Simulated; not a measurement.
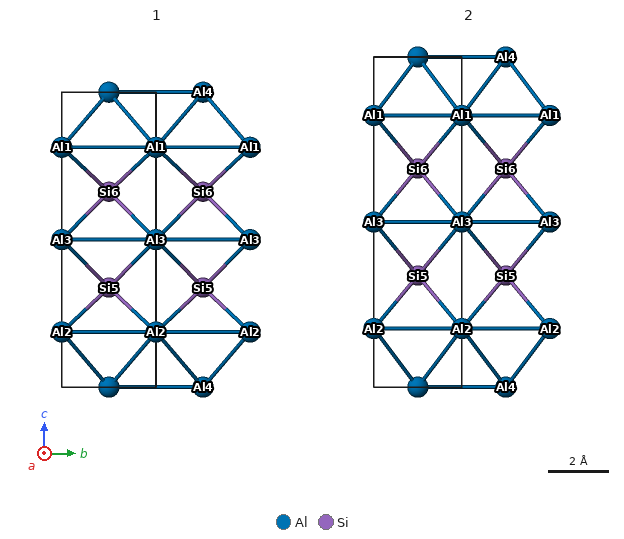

Two geometries of a crystal of Al2Si (a generated structure, set up in P4/mmm), drawn at one scale. One is the start of a relaxation, the other its converged end. The picture is a ball-and-stick view of the cell of the calculation, repeated 1 × 2 × 1 with one cell outlined, seen along the a axis.

Method: DFT PBE, scalar-relativistic, plane waves, PAW. Settings: plane-wave cutoff 420 eV; k-point mesh 12 × 12 × 4; occupations gaussian; smearing width 0.1 eV; no spin polarisation; cell and atoms relaxed; force threshold 0.01 eV/Å; at most 80 steps.

> Which one is relaxed?

Structure 2 is the relaxed one. The energy falls by 54.8 meV per atom in 8 accepted moves (11 points after the start). The largest force component goes from 0.31 to 0.0048 eV/Å. The pressure goes from 0.33 to −0.01 GPa. The line search rejected the trial step at point 4 of the run, counted from 0. The SCF was repeated twice at an unchanged geometry on a basis and grid sized afresh for the cell, which shifted the energy by 1.0 meV per atom at most. The largest moves relative to the cell, 0.11 Å, are those of Al1 and Al2. Al2 goes along −c. Si stays in place. The volume changes by −2.1 %, with a = b 3.140 → 2.936 Å (−6.5 %), c 9.838 → 11.014 Å (+11.9 %). Some distances before and after: Al1–Al1 3.140 → 2.936 Å, Al1–Si6 2.670 → 2.727 Å, Al1–Al4 2.883 → 2.850 Å. The space group stays P4/mmm (No. 123). The run took 94 s on 1 thread of Arm Neoverse V2 (shared host), peak memory 0.42 GiB.
